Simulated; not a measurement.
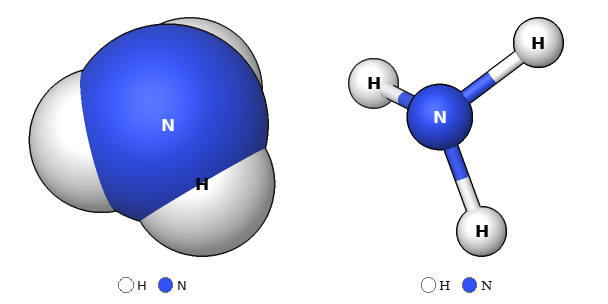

The picture comes from a calculation with the program.

Two views of one molecule.

Description:

Formula NH₃. This geometry has C3v symmetry. Coordination: 1 N trigonal pyramidal.

Cost: the PBE0-D4/def2-TZVP relaxation behind this (4 atoms in its input) took 1.7 s on 4 threads of AMD EPYC. The host was shared with other jobs. The program was a development build.
